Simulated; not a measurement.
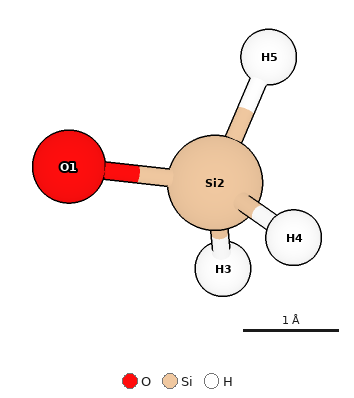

**Figure 1.** The starting structure (ball-and-stick view, seen at a tilt; atoms are numbered from 1 in the order of the input). Bond lengths as drawn: H–Si 1.49 Å and O–Si 1.62 Å.

# Geometry relaxation, with input and output: SiH3O

- system: SiH3O, multiplicity 2
- method: wB97X-V/def2-SVP, UKS

Figures and captions count atoms from 1; the log counts them from 0 in places.

## The input
```yaml
crystal:
  periodic: [false, false, false]
  atoms:
    - {symbol: O, position_ang: [0.194200, -0.660700, 0.309100]}
    - {symbol: Si, position_ang: [-0.287900, -1.859400, 1.294000]}
    - {symbol: H, position_ang: [0.686800, -2.984600, 1.283800]}
    - {symbol: H, position_ang: [-1.611000, -2.377800, 0.854700]}
    - {symbol: H, position_ang: [-0.413000, -1.355000, 2.687900]}
basis:
  gaussian: {orbitals: def2-SVP}
magnetization: {spin_polarized: true, initial_magnetization: 1}
hamiltonian: {xc: {name: wB97X-V}}
relax: {}
```

Run as:
```bash
dft run input.yaml --threads 1 --pin off --max-ram 3480MiB --events-out events.jsonl --progress --plain --runs-dir runs
```

## Log
```
The last accepted step is kept in runs//last_step.txt (removed where the run ends without a failure and the disk answers)
Functional definition: wB97X-V
  name "wB97X-V"
  parameter omega = 0.3/bohr
  parameter cx = 0.167
  parameter cx1 = 0.603
  parameter cx2 = 1.194
  parameter css0 = 0.556
  parameter css1 = -0.257
  parameter cos0 = 1.219
  parameter cos1 = -1.850
  parameter b = 6.0
  parameter c = 0.01
  exchange = spin_sum(e_x_unif_sr(omega)*poly(b97_u_x, 1 - cx, cx1, cx2)) + cx*exact_x_sr(omega) + exact_x_lr(omega)
  correlation = spin_sum(e_c_pw_same_spin*poly(b97_u_same, css0, css1))
      + integral(e_c_pw_opposite_spin*poly(b97_u_opposite, cos0, cos1)) + vv10(b, c)
475 factors; integrals over basis functions are off by at most 3.5e-4 eV
180 factors; integrals over basis functions are off by at most 6.1e-7 eV
mean field evaluation 1: about -9959.9302 eV, gradient 3.2e1 eV
mean field evaluation 2: about -9955.5973 eV, gradient 4.9e1 eV
mean field evaluation 4: about -9965.3258 eV, gradient 1.6e0 eV
mean field evaluation 8: about -9965.4240 eV, gradient 5.5e-2 eV
mean field evaluation 16: about -9965.4240 eV, gradient 2.1e-3 eV
mean field evaluation 32: about -9965.4241 eV, gradient 1.5e-6 eV
mean field -9965.42411364 eV, -366.2225813691 hartree, gradient 2.2e-8 eV, S^2 0.753874; 2 other end points of the search recorded, 0 dependent functions left out
the calculation of the forces begins
reference -9965.42411238 eV, -366.2225813228 hartree; 13, 12 occupied and 34, 35 virtual orbitals, 475 factors
relax step   1: F+E_penalty+E_count = -9965.42411364 eV  Δ(F+E_penalty+E_count) = +0.000e0 eV  max|allowed force component| = 1.884e0 eV/Å  Δτ_max = 0.0000 Å  (183 SCF iters, accepted)
these checks for a lower state are left out or cut short: starts, cluster_reference, orbital_swaps, neighbouring_geometries, increment
475 factors; integrals over basis functions are off by at most 3.6e-4 eV
180 factors; integrals over basis functions are off by at most 6.2e-7 eV
mean field -9965.49062970 eV, -366.2250257892 hartree, gradient 1.1e-7 eV, S^2 0.753759; 0 other end points of the search recorded, 0 dependent functions left out
[... from here on the field's lines of each further geometry are left out, up to the last ...]
relax step   2: F+E_penalty+E_count = -9965.49062970 eV  Δ(F+E_penalty+E_count) = -6.652e-2 eV  max|allowed force component| = 8.599e-1 eV/Å  Δτ_max = 0.0441 Å  (90 SCF iters, accepted)
relax step   3: F+E_penalty+E_count = -9965.51095726 eV  Δ(F+E_penalty+E_count) = -2.033e-2 eV  max|allowed force component| = 1.460e-1 eV/Å  Δτ_max = 0.0328 Å  (92 SCF iters, accepted)
relax step   4: F+E_penalty+E_count = -9965.51057479 eV  Δ(F+E_penalty+E_count) = +3.825e-4 eV  max|allowed force component| = 2.815e-1 eV/Å  Δτ_max = 0.0532 Å  (101 SCF iters, rejected (line search))
relax step   5: F+E_penalty+E_count = -9965.51414506 eV  Δ(F+E_penalty+E_count) = -3.188e-3 eV  max|allowed force component| = 1.004e-1 eV/Å  Δτ_max = 0.0261 Å  (96 SCF iters, accepted)
relax step   6: F+E_penalty+E_count = -9965.51076127 eV  Δ(F+E_penalty+E_count) = +3.384e-3 eV  max|allowed force component| = 4.370e-1 eV/Å  Δτ_max = 0.0672 Å  (60 SCF iters, rejected (line search))
relax step   7: F+E_penalty+E_count = -9965.51816693 eV  Δ(F+E_penalty+E_count) = -4.022e-3 eV  max|allowed force component| = 1.182e-1 eV/Å  Δτ_max = 0.0336 Å  (93 SCF iters, accepted)
relax step   8: F+E_penalty+E_count = -9965.51283890 eV  Δ(F+E_penalty+E_count) = +5.328e-3 eV  max|allowed force component| = 2.940e-1 eV/Å  Δτ_max = 0.0499 Å  (57 SCF iters, rejected (line search))
relax step   9: F+E_penalty+E_count = -9965.51938696 eV  Δ(F+E_penalty+E_count) = -1.220e-3 eV  max|allowed force component| = 9.107e-2 eV/Å  Δτ_max = 0.0249 Å  (53 SCF iters, accepted)
relax step  10: F+E_penalty+E_count = -9965.51985651 eV  Δ(F+E_penalty+E_count) = -4.696e-4 eV  max|allowed force component| = 3.740e-2 eV/Å  Δτ_max = 0.0079 Å  (48 SCF iters, accepted)
the calculation of the forces begins
reference -9965.51989803 eV, -366.2261013808 hartree; 13, 12 occupied and 34, 35 virtual orbitals, 475 factors
relax step  11: F+E_penalty+E_count = -9965.51989929 eV  Δ(F+E_penalty+E_count) = -4.277e-5 eV  max|allowed force component| = 8.627e-3 eV/Å  Δτ_max = 0.0024 Å  (46 SCF iters, accepted)
475 factors; integrals over basis functions are off by at most 4.0e-4 eV
180 factors; integrals over basis functions are off by at most 6.2e-7 eV
mean field evaluation 192: about -9965.5199 eV, gradient 5.0e-4 eV
```

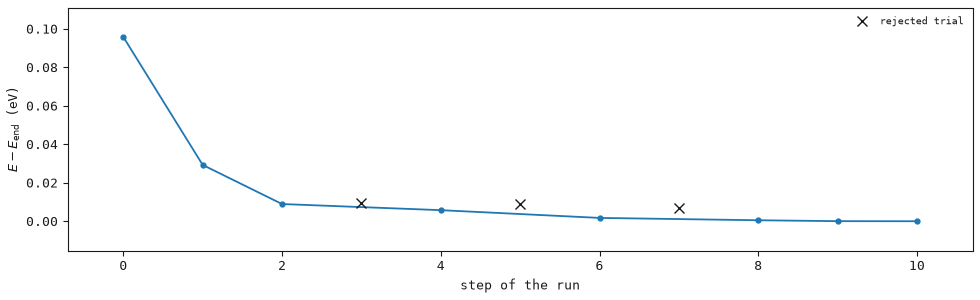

**Figure 2.** Progress of the relaxation, step by step (the first geometry is step 0 here and step 1 in the log).

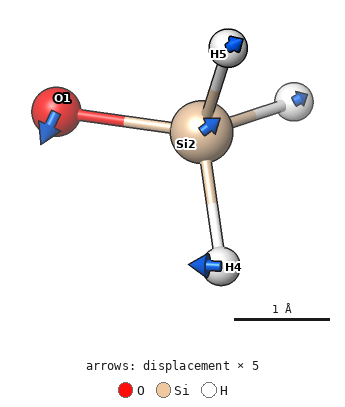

**Figure 3.** The starting structure with the displacements as blue arrows, magnified 5 times (ball-and-stick view, seen at a tilt). The two geometries are laid on each other by the best rigid fit. The largest move after the best rigid fit is that of O1, 0.079 Å. Largest moves by element: O 0.079 Å, H 0.074 Å, Si 0.052 Å. Among the contacts that change: O1–Si2 1.625 → 1.687 Å. Among the angles that change: O1–Si2–H4 110.0° → 101.7°. After 10 geometry steps the energy has fallen by 0.096 eV. The largest force component goes from 1.9 to 0.0086 eV/Å. The line search rejected the trial steps at points 3, 5, 7 (counted from 0) and went back. (Atoms are counted from 1 in the order of the input.)

```
mean field -9965.51989929 eV, -366.2261014267 hartree, gradient 6.3e-6 eV, S^2 0.753491; 3 other end points of the search recorded, 0 dependent functions left out
the calculation of the forces begins
reference -9965.51989803 eV, -366.2261013808 hartree; 13, 12 occupied and 34, 35 virtual orbitals, 475 factors
Total energy: -9965.51989803 eV, -366.2261013808 hartree
Atom 0 at     0.139077    -0.655794     0.251619 Å, force    -0.002669    -0.008627     0.006348 eV/Å
Atom 1 at    -0.269655    -1.881134     1.337158 Å, force     0.002308     0.008361    -0.005181 eV/Å
Atom 2 at     0.704587    -3.007441     1.302681 Å, force     0.002048     0.001946     0.002592 eV/Å
Atom 3 at    -1.595333    -2.323019     0.808650 Å, force    -0.005104     0.000153    -0.003910 eV/Å
Atom 4 at    -0.409577    -1.370112     2.729392 Å, force     0.003417    -0.001833     0.000151 eV/Å
Dipole moment:    -0.075586    -0.247374     0.224529 e Å
```

## Trajectory as extended XYZ (Å, eV, eV/Å), 11 frames, from step=1 to step=11
```
5
Properties=species:S:1:pos:R:3:forces:R:3 step=1 energy=-9965.42411
O     0.1942   -0.6607    0.3091    0.3445   1.6553  -1.1696
Si   -0.2879   -1.8594    1.2940   -0.1920  -1.8838   1.2129
H     0.6868   -2.9846    1.2838   -0.0142  -0.1145   0.0720
H    -1.6110   -2.3778    0.8547   -0.1362   0.1211  -0.1644
H    -0.4130   -1.3550    2.6879   -0.0022   0.2219   0.0492
5
Properties=species:S:1:pos:R:3:forces:R:3 step=2 energy=-9965.49063
O     0.1596   -0.6338    0.3138    0.2382   0.8068  -0.6235
Si   -0.2688   -1.8883    1.2993   -0.2956  -0.8599   0.6964
H     0.6996   -3.0230    1.2972   -0.0324   0.0240   0.0094
H    -1.6104   -2.3576    0.8400    0.0215   0.0010  -0.0800
H    -0.4109   -1.3348    2.6793    0.0683   0.0282  -0.0023
5
Properties=species:S:1:pos:R:3:forces:R:3 step=3 energy=-9965.51096
O     0.1467   -0.6144    0.3071    0.0534   0.0983  -0.1106
Si   -0.2778   -1.8962    1.3113   -0.0781  -0.1179   0.1460
H     0.6866   -3.0311    1.3116    0.0201   0.0146  -0.0241
H    -1.6052   -2.3679    0.8092    0.0374   0.0375   0.0398
H    -0.3812   -1.3279    2.6903   -0.0328  -0.0325  -0.0511
5
Properties=species:S:1:pos:R:3:forces:R:3 step=4 energy=-9965.51058 accepted=F
O     0.1727   -0.6487    0.2759   -0.1238   0.0098  -0.0989
Si   -0.2877   -1.8875    1.3284    0.2815   0.0866   0.0716
H     0.7029   -2.9967    1.2861   -0.0206  -0.0780   0.0491
H    -1.6079   -2.3514    0.8288   -0.1022   0.0261  -0.1072
H    -0.4109   -1.3532    2.7103   -0.0349  -0.0446   0.0855
5
Properties=species:S:1:pos:R:3:forces:R:3 step=5 energy=-9965.51414
O     0.1529   -0.6287    0.2861   -0.0565  -0.0374  -0.0300
Si   -0.2780   -1.8924    1.3224    0.1004   0.0574   0.0300
H     0.6946   -3.0194    1.3015   -0.0020  -0.0162   0.0134
H    -1.6028   -2.3546    0.8171   -0.0226   0.0314  -0.0345
H    -0.3976   -1.3424    2.7024   -0.0194  -0.0353   0.0211
5
Properties=species:S:1:pos:R:3:forces:R:3 step=6 energy=-9965.51076 accepted=F
O     0.1596   -0.6684    0.2322   -0.1232  -0.2574   0.3221
Si   -0.2755   -1.8805    1.3490    0.2389   0.3052  -0.4370
H     0.7141   -2.9910    1.2825   -0.0057  -0.0225   0.0770
H    -1.5947   -2.3154    0.8303   -0.1718  -0.0800  -0.0884
H    -0.4345   -1.3822    2.7354    0.0619   0.0547   0.1263
5
Properties=species:S:1:pos:R:3:forces:R:3 step=7 energy=-9965.51817
O     0.1520   -0.6486    0.2590   -0.0678  -0.0920   0.0377
Si   -0.2746   -1.8847    1.3334    0.1182   0.1154  -0.0464
H     0.7039   -3.0064    1.2970   -0.0017  -0.0163   0.0152
H    -1.5993   -2.3333    0.8203   -0.0532   0.0012  -0.0630
H    -0.4129   -1.3645    2.7198    0.0046  -0.0084   0.0565
5
Properties=species:S:1:pos:R:3:forces:R:3 step=8 energy=-9965.51284 accepted=F
O     0.1505   -0.6831    0.2230   -0.0414  -0.0325   0.2072
Si   -0.2747   -1.8714    1.3514    0.1112   0.0181  -0.2940
H     0.7150   -2.9831    1.2895   -0.0099  -0.0244   0.0588
H    -1.5943   -2.3062    0.8159   -0.0960  -0.0554  -0.0060
H    -0.4274   -1.3938    2.7498    0.0360   0.0942   0.0339
5
Properties=species:S:1:pos:R:3:forces:R:3 step=9 energy=-9965.51939
O     0.1334   -0.6575    0.2450    0.0090  -0.0434   0.0661
Si   -0.2657   -1.8796    1.3399   -0.0635   0.0129  -0.0911
H     0.7056   -3.0083    1.3060    0.0105   0.0099  -0.0049
H    -1.5937   -2.3167    0.8055    0.0311  -0.0023   0.0223
H    -0.4104   -1.3754    2.7331    0.0128   0.0229   0.0075
5
Properties=species:S:1:pos:R:3:forces:R:3 step=10 energy=-9965.51986
O     0.1388   -0.6567    0.2507   -0.0090  -0.0265   0.0260
Si   -0.2708   -1.8819    1.3379    0.0175   0.0354  -0.0374
H     0.7059   -3.0059    1.3039   -0.0029  -0.0059  -0.0006
H    -1.5965   -2.3216    0.8071   -0.0004  -0.0050   0.0046
H    -0.4083   -1.3713    2.7300   -0.0051   0.0019   0.0074
5
Properties=species:S:1:pos:R:3:forces:R:3 step=11 energy=-9965.51990
O     0.1391   -0.6558    0.2516   -0.0027  -0.0086   0.0063
Si   -0.2697   -1.8811    1.3372    0.0023   0.0084  -0.0052
H     0.7046   -3.0074    1.3027    0.0020   0.0019   0.0026
H    -1.5953   -2.3230    0.8086   -0.0051   0.0002  -0.0039
H    -0.4096   -1.3701    2.7294    0.0034  -0.0018   0.0002
```

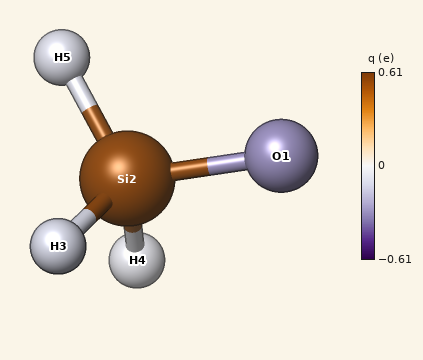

**Figure 4.** Mulliken charges, as the colour of each atom (ball-and-stick view, seen at a tilt; atoms are numbered from 1 in the order of the input). By element: O −0.31, Si +0.58 and H −0.10 to −0.07 e.

## Summary

| quantity | value |
| --- | --- |
| outcome | converged |
| total energy | −366.226101 hartree |
| basis functions | 47 |
| largest force | 0.011 eV/Å |
| ⟨S²⟩ | 0.753 |
| SCF solution under orbital rotations | stable |
| dipole moment | 1.65 D |
| hardware | 1 thread of Arm Neoverse V2, 24 GiB of memory available, shared host |
| wall time | 96 s |
| peak memory | 0.17 GiB |
